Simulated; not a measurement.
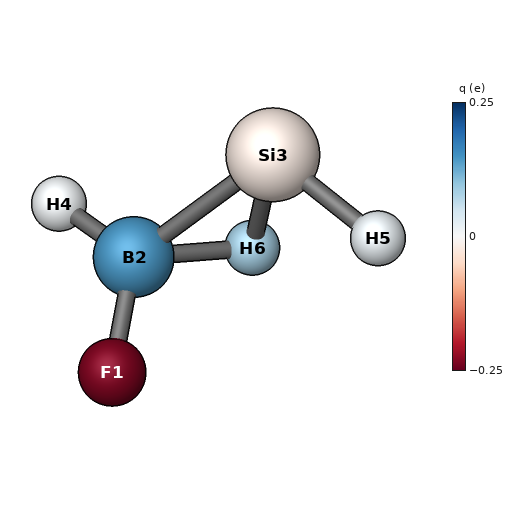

Atoms are coloured by their Mulliken charges. State: neutral, doublet. Computed geometry: PBE0-D4/def2-TZVP optimisation. No frequency run is at hand to confirm it as a minimum. Method: UKS PBE0-D4/def2-TZVP.

> Which atom carries the highest charge (most positive or least negative)?

B2 (0.14 e).

> And the lowest?

F1 (−0.23 e).

List the Mulliken charges.

```
atom  value (e)
  F1      −0.23
  B2       0.14
 Si3      −0.02
  H4       0.01
  H5       0.02
  H6       0.08
```

Mulliken values depend strongly on the basis set and can even reverse the polarity of a bond.

The PBE0-D4/def2-TZVP run behind this (6 atoms in its input) took 19 s on 2 threads of Arm Neoverse V2. The host was shared, and the program was a development build.
